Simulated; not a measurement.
## Electronic structure of AlP (slab) in real space

Input file:

```
crystal:
  lattice:
    - [3.9268568308, 0.0, 0.0]
    - [-1.9634284154, 3.4007577725, 0.0]
    - [0.0, 0.0, 17.5035491357]
  atoms:
    - { symbol: Al, position: [0.3333333333, 0.6666666667, 0.2570907172] }
    - { symbol: P, position: [0.6666666667, 0.3333333333, 0.2571921005] }
    - { symbol: Al, position: [1.1111111111, -0.1111111111, 0.5028565635] }
    - { symbol: P, position: [1.4444444444, -0.4444444444, 0.5029579468] }
basis:
  ecutwfc: 420
kpoints:
  mp_grid: { grid: [9, 9, 1] }
hamiltonian:
  xc: pbe
  dispersion: d3bj
scf:
  occupations: { method: gaussian, width: 0.05 }
output:
  forces: true
  eigenvalues: true
  write_density: true
  write_potential: true
  elf: true
  volumetric_format: npy
efield:
  axis: 3
  dipole_correction: true
  ramp_width: 0.04
```

Run with:

```sh
dft run input.yaml --threads 1 --pin off --max-ram 3072MiB --backend cpu --events-out ev --progress --plain --runs-dir out
```

The calculation used an electronic-structure code, DFT PBE+D3(BJ), scalar-relativistic, plane waves, PAW.

In a PAW calculation such maps are meaningful between the atoms, not at the nuclei.

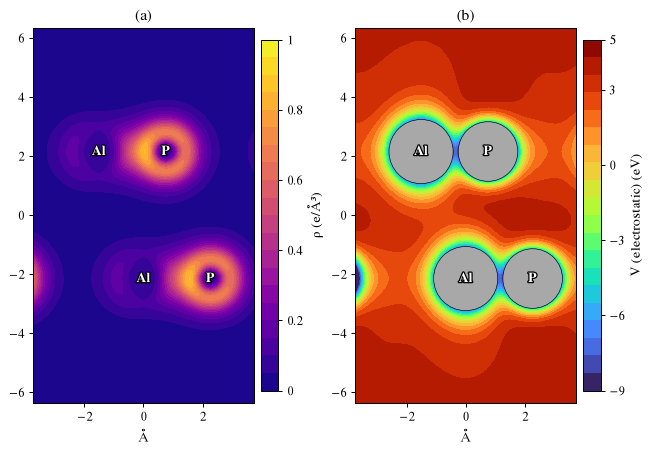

Figure 1. (a) valence electron density; (b) electrostatic potential (local pseudopotential plus Hartree) felt by an electron on the (110) plane of the calculation cell, a cut from vacuum to vacuum. Grey discs cover the atomic cores in the potential map.

> Interpret the plot.

The plane passes through Al and P nuclei. Al–P (2.27 Å): ρ at the midpoint is about 0.59 e/Å³. The density dies away to nearly zero in the vacuum. Outside the cores the potential energy rises away from the atoms and is highest in the vacuum; its zero is arbitrary.

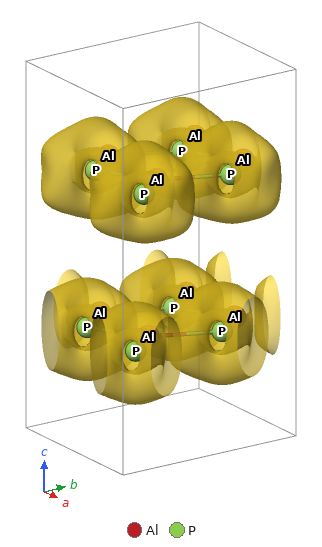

Figure 2. Isosurface of the ELF at 0.75 (yellow), seen slightly off an axis. Core shells and regions of very low density are left out. Sticks mark near contacts.

> Describe the localisation domains.

The ELF exceeds this value in two regions on P in which the atom's valence shell and bonds are merged, counted in one cell of 4 atoms. Counts are for one cell; the picture repeats the cell along the surface. Profiles from the grid: Al–P (2.27 Å): the ELF peaks at about 0.95 between the atoms: a covalent bond.

> Does the calculation make it a metal, or give it a gap?

It is gapped, with a Kohn–Sham gap of 2.1 eV on the k-point mesh, an upper bound to the gap of this method.

Cost: the PBE+D3(BJ) single point behind this (4 atoms in its input) took 7.9 s (wall time) on one thread of Arm Neoverse V2, with a peak memory of 0.38 GiB. The host was shared with other jobs. The program was a development build.
